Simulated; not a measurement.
# ZrTlS2: one candidate structure, part 2 of 4

Aim: relax ZrTlS2 from this start, chalcopyrite type (I-42d, No. 122), and see where it ends.

DFT PBE, scalar-relativistic, plane waves, PAW.

## (3) Rough relaxation on the coarse mesh

input.yaml

```yaml
crystal:
  lattice:
    - [-2.9075128298, 2.9075128298, 5.7295396806]
    - [2.9075128298, -2.9075128298, 5.7295396806]
    - [2.9075128298, 2.9075128298, -5.7295396806]
  atoms:
    - { symbol: Zr, position: [0.5, 0.5, 0.0] }
    - { symbol: Zr, position: [0.25, 0.75, 0.5] }
    - { symbol: Tl, position: [0.0, 0.0, 0.0] }
    - { symbol: Tl, position: [0.75, 0.25, 0.5] }
    - { symbol: S, position: [0.375, 0.3824, 0.5074] }
    - { symbol: S, position: [0.6176, 0.125, 0.9926] }
    - { symbol: S, position: [0.875, 0.8676, 0.4926] }
    - { symbol: S, position: [0.1324, 0.625, 0.0074] }
basis:
  ecutwfc: 420
kpoints:
  mp_grid: { grid: [4, 4, 4] }
hamiltonian:
  xc: pbe
scf:
  occupations: { method: gaussian, width: 0.1 }
  lower_state_search: "off"
output:
  forces: true
  stress: true
  eigenvalues: true
relax:
  adjacent_minimum: "off"
  f_tol: 0.04
  max_steps: 70
  cell: { stress_tol: 0.4 }
```

The run is started by

```console
dft run input.yaml --threads 1 --pin off --max-ram 2560MiB --backend cpu --events-out ev --progress --plain --runs-dir out
```

Standard output:

```text
Warning: RAYON_NUM_THREADS=1 ignored (pool sized by the plan → 1); use --threads N
Engine: dft, aarch64-unknown-linux-gnu
Pseudopotentials: kind: paw
Pseudopotential: Zr, paw, valence charge 12, recommended cutoff 420 eV (normal), Zr.paw
Pseudopotential: Tl, paw, valence charge 13, recommended cutoff 420 eV (normal), Tl.paw
Pseudopotential: S, paw, valence charge 6, recommended cutoff 420 eV (normal), S.paw
Functional definition: PBE
  parameter kappa = 0.804
  parameter beta = 0.06672455060314922
  exchange = pbe_x(kappa = kappa, mu = beta*pi^2/3)
  correlation = pbe_c(beta = beta)
Crystal: 8 atoms, lattice volume = 193.742 Å³
Basis set: ecut = 420 eV, 3795 PW (Γ), exchange–correlation on 96×96×96 points (8 copies of the dense FFT grid, shifted against one another)
Bands: 45, of which v1, the nominal top of the filled ones, is band 37 counted from 1 (36 counted from 0)
Symmetry: 8 space group operations
Space group: I-42d (ITA 122), of the structure as read, at distance tolerance 5.8e-5 Å
k-points: 13 of 64 (time reversal used)
Non-local potential: Zr, projectors of the file, l = 0: 3, l = 1: 2, l = 2: 2, l = 3: 2
Non-local potential: Tl, projectors of the file, l = 0: 2, l = 1: 2, l = 2: 2, l = 3: 1
Non-local potential: S, projectors of the file, l = 0: 2, l = 1: 2, l = 2: 2
PAW form: soft (Blöchl's): semilocal exchange-correlation on the pseudo side does not see the compensation charge
PAW one-centre angular grid: Zr, 590 points (default); XC on 64 Gauss nodes
PAW one-centre angular grid: Tl, 590 points (default); XC on 64 Gauss nodes
PAW one-centre angular grid: S, 110 points (default); XC on 64 Gauss nodes
Initial density: superposition of atomic densities (neutral atoms: chi_scale 0, normalization atom), corrected by the library's trained network
Initial wavefunctions: pseudopotential atomic-orbital guess
Functional: x = pbe(κ = 0.804, μ = 0.2195149727645171), c = pbe(β = 0.06672455060314922)
SCF iter   1: F=—  HF=-34866.780583 eV  |F-HF|=—  |Δ(HF+E_count)|=         —  Δρ=3.24e-3  dr2=2.31e-2  ethr=1.77e-3  ⟨swp⟩=6.2  Hψ=2483  notcnv=0
preconditioner: auto → Kerker (q_TF=auto, 2.324 Å⁻¹)  [metal: Δε(μ)=0.006 eV  Ē_g=9.502 eV  σ=0.100 eV  W_gap=0.03  n_scr=36 (ndim 8)  ℏωp=20.3 eV  f_vac=0.004  D(μ)=9.45/eV (n_scr^D=92)]
SCF iter   2: F=—  HF=-34866.778251 eV  |F-HF|=—  |Δ(HF+E_count)|=   2.33e-3  Δρ=1.85e-3  dr2=7.53e-3  ethr=3.12e-5  ⟨swp⟩=1.6  Hψ=737  notcnv=0
SCF iter   3: F=—  HF=-34866.779213 eV  |F-HF|=—  |Δ(HF+E_count)|=   9.62e-4  Δρ=4.06e-4  dr2=5.41e-4  ethr=1.02e-5  ⟨swp⟩=2.0  Hψ=754  notcnv=0
SCF iter   4: F=—  HF=-34866.779375 eV  |F-HF|=—  |Δ(HF+E_count)|=   1.62e-4  Δρ=1.32e-4  dr2=4.64e-5  ethr=7.31e-7  ⟨swp⟩=2.0  Hψ=754  notcnv=0
SCF iter   5: F=—  HF=-34866.779329 eV  |F-HF|=—  |Δ(HF+E_count)|=   4.59e-5  Δρ=3.63e-5  dr2=3.67e-6  ethr=6.27e-8  ⟨swp⟩=2.1  Hψ=960  notcnv=0
SCF iter   6: F=—  HF=-34866.779332 eV  |F-HF|=—  |Δ(HF+E_count)|=   2.68e-6  Δρ=1.05e-5  dr2=2.96e-7  ethr=4.95e-9  ⟨swp⟩=2.0  Hψ=760  notcnv=0
SCF iter   7: F=-34866.779332 eV  HF=-34866.779332 eV  |F-HF|=1.13e-8  |Δ(HF+E_count)|=   3.70e-7  Δρ=2.99e-6  dr2=2.57e-8  ethr=1.35e-10  ⟨swp⟩=9.0  Hψ=2335  notcnv=0
SCF 1 converged in 7 iterations: F = -34866.779332 eV  dr2 = 2.57e-8
relax step   1: F+E_penalty+E_count = -34866.77933201 eV  Δ(F+E_penalty+E_count) = +0.000e0 eV  max|allowed force component| = 2.198e0 eV/Å  Δτ_max = 0.0000 Å  P = +12.416 GPa  Ω = 193.742 Å³  (7 SCF iters, dr2 threshold 1.00e-7 eV, accepted)
Crystal: 8 atoms, lattice volume = 220.749 Å³
Basis set: ecut = 420 eV, 4307 PW (Γ), exchange–correlation on 96×96×96 points (8 copies of the dense FFT grid, shifted against one another)
Initial density: handed on by an earlier stage of this run
Initial wavefunctions: those handed on with the density
iter 1 solved again at ethr=9.30e-4 eV; its pass at ethr=3.10e-3 eV (dr2=6.88e-1 eV) is discarded
SCF iter   1: F=—  HF=-34869.644769 eV  |F-HF|=—  |Δ(HF+E_count)|=         —  Δρ=1.15e-2  dr2=6.90e-1  ethr=9.30e-4  ⟨swp⟩=1.0  Hψ=3114  notcnv=0
preconditioner: auto → LDOS  [metal: Δε(μ)=0.040 eV  Ē_g=9.360 eV  σ=0.100 eV  W_gap=0.22  n_scr=36 (ndim 8)  ℏωp=19.0 eV  f_vac=0.029  D(μ)=8.31/eV (n_scr^D=68)  β→1.0]
SCF iter   2: F=—  HF=-34869.518789 eV  |F-HF|=—  |Δ(HF+E_count)|=   1.26e-1  Δρ=4.92e-3  dr2=6.65e-2  ethr=9.30e-4  ⟨swp⟩=3.0  Hψ=933  notcnv=0
SCF iter   3: F=—  HF=-34869.524292 eV  |F-HF|=—  |Δ(HF+E_count)|=   5.50e-3  Δρ=2.85e-3  dr2=4.12e-2  ethr=8.98e-5  ⟨swp⟩=2.0  Hψ=1156  notcnv=0  defer=13
SCF iter   4: F=—  HF=-34869.517432 eV  |F-HF|=—  |Δ(HF+E_count)|=   6.86e-3  Δρ=7.49e-4  dr2=3.03e-3  ethr=5.57e-5  ⟨swp⟩=2.4  Hψ=891  notcnv=0  defer=13
SCF iter   5: F=—  HF=-34869.517894 eV  |F-HF|=—  |Δ(HF+E_count)|=   4.62e-4  Δρ=1.56e-4  dr2=7.23e-5  ethr=4.09e-6  ⟨swp⟩=2.0  Hψ=753  notcnv=0  defer=13
SCF iter   6: F=—  HF=-34869.517846 eV  |F-HF|=—  |Δ(HF+E_count)|=   4.81e-5  Δρ=4.51e-5  dr2=4.37e-6  ethr=9.77e-8  ⟨swp⟩=2.0  Hψ=968  notcnv=0  defer=13
SCF iter   7: F=-34869.517850 eV  HF=-34869.517849 eV  |F-HF|=1.97e-7  |Δ(HF+E_count)|=   3.93e-6  Δρ=1.01e-5  dr2=3.43e-7  ethr=1.08e-9  ⟨swp⟩=9.8  Hψ=2699  notcnv=0
SCF 2 converged in 7 iterations: F = -34869.517850 eV  dr2 = 3.43e-7
relax step   2: F+E_penalty+E_count = -34869.51784968 eV  Δ(F+E_penalty+E_count) = -2.739e0 eV  max|allowed force component| = 1.486e0 eV/Å  Δτ_max = 0.1778 Å  P = +4.520 GPa  Ω = 220.749 Å³  energy of the carried Pulay correction = -4.773e-3 eV  (7 SCF iters, dr2 threshold 8.00e-7 eV, accepted)
Crystal: 8 atoms, lattice volume = 238.542 Å³
Basis set: ecut = 420 eV, 4693 PW (Γ), exchange–correlation on 96×96×96 points (8 copies of the dense FFT grid, shifted against one another)
iter 1 solved again at ethr=9.84e-5 eV; its pass at ethr=3.10e-3 eV (dr2=7.28e-2 eV) is discarded
SCF iter   1: F=—  HF=-34870.725033 eV  |F-HF|=—  |Δ(HF+E_count)|=         —  Δρ=6.78e-3  dr2=7.28e-2  ethr=9.84e-5  ⟨swp⟩=1.5  Hψ=2882  notcnv=0
preconditioner: auto → LDOS  [metal: Δε(μ)=0.052 eV  Ē_g=9.119 eV  σ=0.100 eV  W_gap=0.28  n_scr=36 (ndim 8)  ℏωp=18.3 eV  f_vac=0.043  D(μ)=5.62/eV (n_scr^D=34)  β→1.0]
SCF iter   2: F=—  HF=-34870.725180 eV  |F-HF|=—  |Δ(HF+E_count)|=   1.47e-4  Δρ=1.62e-3  dr2=5.62e-3  ethr=9.84e-5  ⟨swp⟩=2.0  Hψ=963  notcnv=0
SCF iter   3: F=—  HF=-34870.725978 eV  |F-HF|=—  |Δ(HF+E_count)|=   7.98e-4  Δρ=6.65e-4  dr2=1.20e-3  ethr=7.60e-6  ⟨swp⟩=2.0  Hψ=987  notcnv=0
SCF iter   4: F=—  HF=-34870.725862 eV  |F-HF|=—  |Δ(HF+E_count)|=   1.16e-4  Δρ=2.15e-4  dr2=1.11e-4  ethr=1.62e-6  ⟨swp⟩=2.0  Hψ=908  notcnv=0
SCF iter   5: F=—  HF=-34870.725767 eV  |F-HF|=—  |Δ(HF+E_count)|=   9.52e-5  Δρ=6.44e-5  dr2=1.44e-5  ethr=1.50e-7  ⟨swp⟩=2.8  Hψ=1147  notcnv=0
SCF iter   6: F=—  HF=-34870.725768 eV  |F-HF|=—  |Δ(HF+E_count)|=   1.04e-6  Δρ=2.07e-5  dr2=1.48e-6  ethr=1.95e-8  ⟨swp⟩=2.0  Hψ=912  notcnv=0
SCF iter   7: F=-34870.725768 eV  HF=-34870.725768 eV  |F-HF|=1.25e-7  |Δ(HF+E_count)|=   1.58e-7  Δρ=7.07e-6  dr2=2.02e-7  ethr=1.08e-9  ⟨swp⟩=6.2  Hψ=2432  notcnv=0
SCF 3 converged in 7 iterations: F = -34870.725768 eV  dr2 = 2.02e-7
relax step   3: F+E_penalty+E_count = -34870.72576769 eV  Δ(F+E_penalty+E_count) = -1.208e0 eV  max|allowed force component| = 4.654e-1 eV/Å  Δτ_max = 0.1958 Å  P = +2.339 GPa  Ω = 238.542 Å³  energy of the carried Pulay correction = -7.594e-3 eV  (7 SCF iters, dr2 threshold 8.00e-7 eV, accepted)
Crystal: 8 atoms, lattice volume = 254.288 Å³
Basis set: ecut = 420 eV, 4955 PW (Γ), exchange–correlation on 96×96×96 points (8 copies of the dense FFT grid, shifted against one another)
iter 1 solved again at ethr=4.37e-5 eV; its pass at ethr=3.10e-3 eV (dr2=3.24e-2 eV) is discarded
SCF iter   1: F=—  HF=-34871.027225 eV  |F-HF|=—  |Δ(HF+E_count)|=         —  Δρ=4.00e-3  dr2=3.17e-2  ethr=4.37e-5  ⟨swp⟩=2.7  Hψ=3165  notcnv=0
preconditioner: auto → LDOS  [metal: Δε(μ)=0.032 eV  Ē_g=9.103 eV  σ=0.100 eV  W_gap=0.18  n_scr=60 (ndim 8)  ℏωp=17.7 eV  f_vac=0.054  D(μ)=6.01/eV (n_scr^D=34)  β→1.0]
SCF iter   2: F=—  HF=-34871.025945 eV  |F-HF|=—  |Δ(HF+E_count)|=   1.28e-3  Δρ=1.04e-3  dr2=2.88e-3  ethr=4.28e-5  ⟨swp⟩=2.0  Hψ=963  notcnv=0
SCF iter   3: F=—  HF=-34871.026444 eV  |F-HF|=—  |Δ(HF+E_count)|=   4.99e-4  Δρ=4.46e-4  dr2=7.33e-4  ethr=3.90e-6  ⟨swp⟩=2.0  Hψ=964  notcnv=0
SCF iter   4: F=—  HF=-34871.026321 eV  |F-HF|=—  |Δ(HF+E_count)|=   1.23e-4  Δρ=1.77e-4  dr2=1.24e-4  ethr=9.91e-7  ⟨swp⟩=2.0  Hψ=962  notcnv=0
SCF iter   5: F=—  HF=-34871.026320 eV  |F-HF|=—  |Δ(HF+E_count)|=   1.31e-6  Δρ=6.47e-5  dr2=1.86e-5  ethr=1.68e-7  ⟨swp⟩=2.8  Hψ=1035  notcnv=0
SCF iter   6: F=—  HF=-34871.026320 eV  |F-HF|=—  |Δ(HF+E_count)|=   8.62e-8  Δρ=1.83e-5  dr2=1.04e-6  ethr=2.51e-8  ⟨swp⟩=2.1  Hψ=803  notcnv=0
SCF iter   7: F=-34871.026320 eV  HF=-34871.026320 eV  |F-HF|=1.02e-8  |Δ(HF+E_count)|=   1.50e-7  Δρ=3.43e-6  dr2=4.12e-8  ethr=1.08e-9  ⟨swp⟩=6.2  Hψ=2243  notcnv=0
SCF 4 converged in 7 iterations: F = -34871.026320 eV  dr2 = 4.12e-8
relax step   4: F+E_penalty+E_count = -34871.02631962 eV  Δ(F+E_penalty+E_count) = -3.006e-1 eV  max|allowed force component| = 8.485e-2 eV/Å  Δτ_max = 0.1105 Å  P = +0.590 GPa  Ω = 254.288 Å³  energy of the carried Pulay correction = -9.906e-3 eV  (7 SCF iters, dr2 threshold 8.00e-7 eV, accepted)
Crystal: 8 atoms, lattice volume = 259.397 Å³
Basis set: ecut = 420 eV, 5059 PW (Γ), exchange–correlation on 96×96×96 points (8 copies of the dense FFT grid, shifted against one another)
iter 1 solved again at ethr=3.90e-6 eV; its pass at ethr=3.10e-3 eV (dr2=2.88e-3 eV) is discarded
SCF iter   1: F=—  HF=-34871.047162 eV  |F-HF|=—  |Δ(HF+E_count)|=         —  Δρ=1.15e-3  dr2=2.85e-3  ethr=3.90e-6  ⟨swp⟩=2.9  Hψ=3180  notcnv=0
preconditioner: auto → LDOS  [metal: Δε(μ)=0.060 eV  Ē_g=9.109 eV  σ=0.100 eV  W_gap=0.30  n_scr=60 (ndim 8)  ℏωp=17.6 eV  f_vac=0.044  D(μ)=6.30/eV (n_scr^D=34)  β→1.0]
SCF iter   2: F=—  HF=-34871.047022 eV  |F-HF|=—  |Δ(HF+E_count)|=   1.40e-4  Δρ=3.16e-4  dr2=2.80e-4  ethr=3.85e-6  ⟨swp⟩=2.0  Hψ=963  notcnv=0
SCF iter   3: F=—  HF=-34871.046963 eV  |F-HF|=—  |Δ(HF+E_count)|=   5.84e-5  Δρ=1.54e-4  dr2=9.41e-5  ethr=3.79e-7  ⟨swp⟩=2.0  Hψ=963  notcnv=0
SCF iter   4: F=—  HF=-34871.046955 eV  |F-HF|=—  |Δ(HF+E_count)|=   8.38e-6  Δρ=4.82e-5  dr2=1.27e-5  ethr=1.27e-7  ⟨swp⟩=2.1  Hψ=958  notcnv=0
SCF iter   5: F=—  HF=-34871.046956 eV  |F-HF|=—  |Δ(HF+E_count)|=   8.35e-7  Δρ=1.93e-5  dr2=2.28e-6  ethr=1.71e-8  ⟨swp⟩=2.5  Hψ=976  notcnv=0
SCF iter   6: F=-34871.046955 eV  HF=-34871.046955 eV  |F-HF|=1.43e-7  |Δ(HF+E_count)|=   1.48e-7  Δρ=7.94e-6  dr2=2.11e-7  ethr=1.08e-9  ⟨swp⟩=5.8  Hψ=2260  notcnv=0
SCF 5 converged in 6 iterations: F = -34871.046955 eV  dr2 = 2.11e-7
relax step   5: F+E_penalty+E_count = -34871.04695529 eV  Δ(F+E_penalty+E_count) = -2.064e-2 eV  max|allowed force component| = 1.561e-2 eV/Å  Δτ_max = 0.0297 Å  P = +0.068 GPa  Ω = 259.397 Å³  energy of the carried Pulay correction = -1.062e-2 eV  (6 SCF iters, dr2 threshold 8.00e-7 eV, accepted)
Basis set: ecut = 420 eV, 5059 PW (Γ), exchange–correlation on 108×108×108 points (8 copies of the dense FFT grid, shifted against one another)
Initial wavefunctions: pseudopotential atomic-orbital guess (no wavefunctions were taken with the density)
iter 1 solved again at ethr=7.31e-8 eV; its pass at ethr=3.10e-3 eV (dr2=5.41e-5 eV) is discarded
SCF iter   1: F=—  HF=-34871.073392 eV  |F-HF|=—  |Δ(HF+E_count)|=         —  Δρ=3.21e-4  dr2=4.36e-5  ethr=7.31e-8  ⟨swp⟩=3.8  Hψ=4160  notcnv=0
preconditioner: auto → LDOS  [metal: Δε(μ)=0.060 eV  Ē_g=9.114 eV  σ=0.100 eV  W_gap=0.30  n_scr=60 (ndim 8)  ℏωp=17.6 eV  f_vac=0.040  D(μ)=6.29/eV (n_scr^D=34)  β→1.0]
SCF iter   2: F=—  HF=-34871.073691 eV  |F-HF|=—  |Δ(HF+E_count)|=   3.00e-4  Δρ=8.65e-5  dr2=1.72e-5  ethr=5.89e-8  ⟨swp⟩=2.0  Hψ=965  notcnv=0
SCF iter   3: F=—  HF=-34871.073680 eV  |F-HF|=—  |Δ(HF+E_count)|=   1.16e-5  Δρ=2.24e-5  dr2=9.32e-7  ethr=2.32e-8  ⟨swp⟩=2.0  Hψ=897  notcnv=0
SCF iter   4: F=—  HF=-34871.073539 eV  |F-HF|=—  |Δ(HF+E_count)|=   1.41e-4  Δρ=3.72e-6  dr2=4.53e-8  ethr=1.26e-9  ⟨swp⟩=2.0  Hψ=910  notcnv=0
SCF iter   5: F=-34871.073539 eV  HF=-34871.073539 eV  |F-HF|=2.53e-9  |Δ(HF+E_count)|=   8.65e-9  Δρ=1.04e-6  dr2=3.96e-9  ethr=6.92e-12  ⟨swp⟩=5.7  Hψ=2333  notcnv=0
SCF 6 converged in 5 iterations: F = -34871.073539 eV  dr2 = 3.96e-9
relax step   6: F+E_penalty+E_count = -34871.07353921 eV  Δ(F+E_penalty+E_count) = -2.658e-2 eV  max|allowed force component| = 1.744e-2 eV/Å  Δτ_max = 0.0000 Å  P = +0.216 GPa  Ω = 259.397 Å³  stress off target by 3.05e-1 GPa  SCF on the basis re-selected at this cell (its energy is not comparable with the rows above)  (5 SCF iters)
basis re-selected at this cell: Δ(F+E_penalty+E_count) = -2.658e-2 eV, ΔP = +0.148 GPa vs the last step (what re-selecting the basis moved, of the pressure what is left beyond the Pulay correction that the steps carried, after the strain that the cell walked since its last selection, with what the two solves' SCF thresholds leave and, on support functions, any second-order correction that the steps lacked; it is no measure of the basis error at this ecutwfc). The dense FFT grid was sized anew with the basis: this SCF ran on 54×54×54 points, the steps before it on 48×48×48, so part of this shift can come from that change (see relax.cell in the input reference). This SCF's stress stands 3.05e-1 GPa from its target on what of the cell is left free (relax.cell.stress_tol is 4.00e-1 GPa) and its largest allowed force component is 1.74e-2 eV/Å (relax.f_tol is 4.00e-2 eV/Å): within both
SCF converged after 5 iterations
Free energy (F): -34871.073539 eV
Harris-Foulkes:  -34871.073539 eV  (|F-HF|=2.53e-9)
Internal energy: -34871.042105 eV  (E = F + TS)
E sigma→0 (E₀):  -34871.057822 eV
Entropy (-TS):   -0.031435 eV (-3.929 meV/atom)
Fermi energy:    6.470329 eV
--- Per-component energies (eV) ---
  E_band       = -531.444969
  E_kinetic    = 1755.865875
  E_local      = -5056.563220  (includes V_loc(G=0)·N_el)
  E_nonlocal   = 908.607953
  E_hartree    = 1796.819536
  E_xc         = -1172.677292
  E_vxc        = -1013.932538  (∫ρ·V_xc dr)
  E_paw        = -28633.315485  (= ΣΔE_a)
  E_vpaw       = -719.063859  (= ΣTr[D̂ρ^β])
  E_aug_tail   = 0.000121  (compensation charges beyond the density's cutoff)
  E_ewald      = -4469.779592
  E_smearing   = -0.031435  (= −TS)
  E_closure    = 0.000000  (closes the sum)
  Σ components = -34871.073539   (vs F -34871.073539, Δ=0.00e0)
--- Forces (eV/Å), atoms counted from 1 ---
  atom   1  Zr    -0.00000000     0.00000000     0.00000000
  atom   2  Zr    -0.00000000    -0.00000000     0.00000000
  atom   3  Tl     0.00000000    -0.00000000     0.00000000
  atom   4  Tl     0.00000000     0.00000000     0.00000000
  atom   5  S      0.01743837    -0.00000000    -0.00000000
  atom   6  S      0.00000000    -0.01743837    -0.00000000
  atom   7  S     -0.01743837    -0.00000000    -0.00000000
  atom   8  S     -0.00000000     0.01743837     0.00000000
  max |Σ_I F_I| component: 2.08e-17 eV/Å
--- Stress (GPa, compression-positive) ---
        0.304770       0.000000       0.000000
       -0.000000       0.304770      -0.000000
        0.000000      -0.000000       0.037965
  P = ⅓ Tr σ = 0.2158 GPa (2.158 kbar)
--- Band table (eV; the first three rows and the last of 13) ---
  k-point 0: bands = ["-43.6897", "-43.6877", "-21.8212", "-21.8212", "-21.8066", "-21.7939", "-21.7939", "-21.7643", "-7.3264", "-6.8347", "-6.8290", "-6.8290", "-5.5553", "-5.5553", "-5.5516", "-5.5368", "-5.5353", "-5.5208", "-5.5156", "-5.4769", "-5.4769", "-5.4397", "-0.2235", "0.0873", "1.2687", "1.8510", "1.8510", "1.8763", "2.0147", "2.3611", "2.4400", "2.4400", "2.9439", "3.1276", "3.1276", "3.5869", "5.7325", "6.7174", "6.7395", "6.7395", "7.0576", "7.8761", "8.1631", "8.2789", "8.2789"]
  k-point 1: bands = ["-43.6894", "-43.6880", "-21.8208", "-21.8173", "-21.8126", "-21.7980", "-21.7857", "-21.7669", "-7.2352", "-6.9059", "-6.8419", "-6.8292", "-5.5587", "-5.5545", "-5.5466", "-5.5330", "-5.5315", "-5.5230", "-5.5154", "-5.4878", "-5.4789", "-5.4446", "-0.3101", "0.0929", "1.2988", "1.6671", "1.8641", "1.8959", "1.9351", "2.1766", "2.3462", "2.6326", "2.6473", "3.1924", "3.6134", "3.9824", "6.3029", "6.5298", "6.7977", "6.8093", "7.4922", "7.7592", "7.8973", "7.9814", "8.3830"]
  k-point 2: bands = ["-43.6887", "-43.6887", "-21.8185", "-21.8185", "-21.8077", "-21.8077", "-21.7746", "-21.7746", "-7.0623", "-7.0623", "-6.8401", "-6.8401", "-5.5513", "-5.5513", "-5.5418", "-5.5418", "-5.5219", "-5.5219", "-5.5049", "-5.5049", "-5.4700", "-5.4700", "-0.2110", "-0.2110", "1.3625", "1.3625", "1.9054", "1.9054", "2.2514", "2.2514", "2.6776", "2.6776", "2.7232", "2.7232", "3.7783", "3.7783", "6.4484", "6.4484", "7.2001", "7.2001", "7.7296", "7.7296", "8.1220", "8.1220", "8.2424"]
  k-point 12: bands = ["-43.6887", "-43.6887", "-21.8237", "-21.8237", "-21.7914", "-21.7914", "-21.7856", "-21.7856", "-7.0751", "-7.0751", "-6.8269", "-6.8269", "-5.5445", "-5.5445", "-5.5227", "-5.5227", "-5.5188", "-5.5188", "-5.5139", "-5.5139", "-5.4968", "-5.4968", "-0.2794", "-0.2794", "1.4147", "1.4147", "1.9334", "1.9334", "2.2888", "2.2888", "2.9033", "2.9033", "3.0906", "3.0906", "3.2023", "3.2023", "6.5983", "6.5983", "7.0787", "7.0787", "7.3812", "7.3812", "7.9162", "7.9162", "8.3926"]
--- Relaxed structure (5 steps of the walk, 5 accepted, 1 SCFs on fresh bases) ---
  F+E_penalty+E_count = -34871.07353921 eV   max|allowed force component| = 1.744e-2 eV/Å   (the final SCF, on the basis selected at the relaxed cell)
  cell:  # Å, volume = 259.3970 Å³
    - [-3.3054940889899935, 3.3054940889899935, 5.935156757615913]
    - [3.3054940889899935, -3.3054940889899935, 5.935156757615913]
    - [3.3054940889899935, 3.3054940889899935, -5.935156757615913]
  atoms:
    - { symbol: Zr, position: [0.49999999999999994, 0.49999999999999994, -7.457935603056864e-19] }
    - { symbol: Zr, position: [0.24999999999999997, 0.75, 0.5] }
    - { symbol: Tl, position: [4.567362066072006e-33, -7.457935603056897e-19, -7.457935603056851e-19] }
    - { symbol: Tl, position: [0.75, 0.24999999999999997, 0.5] }
    - { symbol: S, position: [0.375, 0.47075125934726747, 0.5957512593472674] }
    - { symbol: S, position: [0.5292487406527326, 0.12500000000000006, 0.9042487406527326] }
    - { symbol: S, position: [0.8750000000000001, 0.7792487406527326, 0.40424874065273253] }
    - { symbol: S, position: [0.2207512593472673, 0.625, 0.09575125934726736] }
```

Run time: 88 s. Hardware: 1 thread of Arm Neoverse V1, shared host; peak memory 0.52 GiB.

Step by step:

```csv
step,energy from step 1 (eV/cell),largest force component (eV/Å),pressure (GPa),volume (Å³)
1,0.0000,2.1978,12.42,193.74
2,-2.7385,1.4855,4.52,220.75
3,-3.9464,0.4654,2.34,238.54
4,-4.2470,0.0849,0.59,254.29
5,-4.2676,0.0156,0.07,259.40
6,-4.2942,0.0174,0.22,259.40
```

Step 1 is the start. Step 6 repeats the geometry before it on a plane-wave basis chosen anew for that cell, so its energy need not be comparable with the rows above.

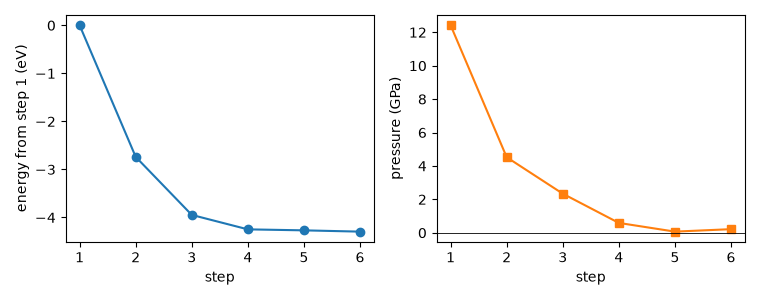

Energy and pressure along the relaxation.

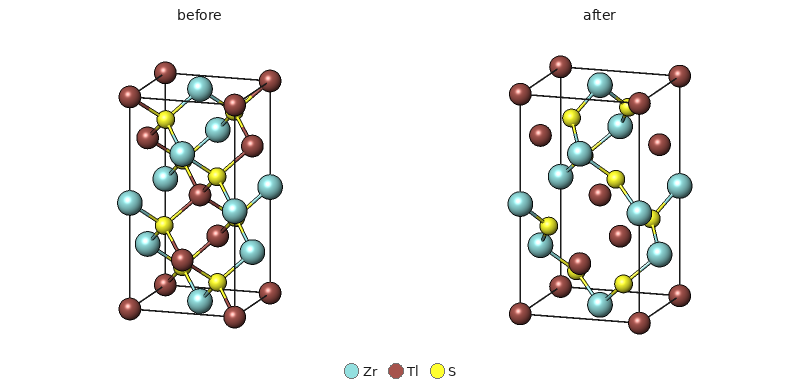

The structure before (left) and after (right) the relaxation, drawn at the same scale.

Lengths and angles in the start's conventional setting:

|  | before | after | change |
| --- | --- | --- | --- |
| a (Å) | 5.815 | 6.611 | +13.7 % |
| b (Å) | 5.815 | 6.611 | +13.7 % |
| c (Å) | 11.459 | 11.870 | +3.6 % |
| volume (Å³/atom) | 24.22 | 32.42 | +33.9 % |
| shortest distance (Å) | 2.481 | 2.444 | -1.5 % |
| space group (0.01 Å) | I-42d | I-42d | same |

Forces and stress were held to the start's 8 operations: a distortion of lower symmetry was not tested.

(Continued in part 3 of 4.)
